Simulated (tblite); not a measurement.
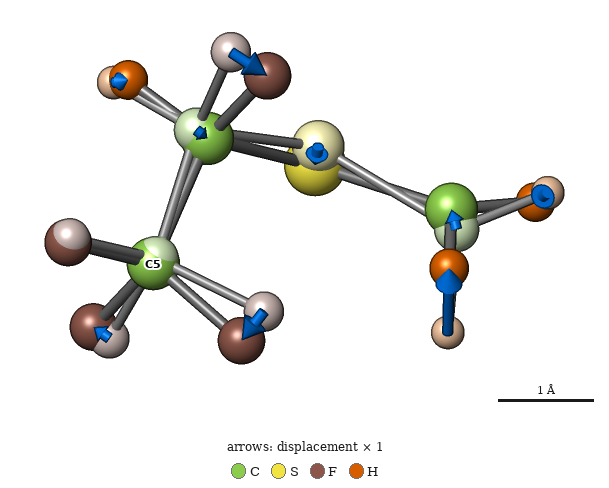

A relaxation of C3H3F4S (multiplicity 2). The starting structure is drawn faded, the final one solid; blue arrows show the displacements, at their true length. The two geometries are superimposed by the best rigid fit.

A ball-and-stick model, seen at a tilt.

Computed with tblite 0.8.0, GFN2-xTB geometry optimisation, gas phase. 

Q: Which element moves most?

A: Hydrogen: up to 0.98 Å, against 0.46 Å for fluorine.

Q: Describe the change and its energy.

A: The atom that moves furthest after the best rigid fit is an H atom (0.98 Å). Largest moves by element: H 0.98 Å, F 0.46 Å, S 0.29 Å, C 0.22 Å. Among the contacts that change: C–S 1.793 → 1.694 Å, C–S 1.796 → 1.853 Å, C–F 1.384 → 1.332 Å, C–H 1.098 → 1.071 Å. Bond angles that change, for instance: C–S–C 113.9° → 101.9°, C–C–F 106.2° → 113.5°, F–C–F 112.2° → 107.0°. Among other motions, groups turn about C–S by about 30°, C–S by about 25°. After 92 geometry steps the energy has fallen by 60.9 kJ/mol.

Cost: the GFN2-xTB geometry optimisation behind this (11 atoms in its input) took 0.49 s of wall time on one thread of Arm Neoverse V1, with a peak memory of 0.18 GiB. The host was shared with other jobs, which can slow a run.
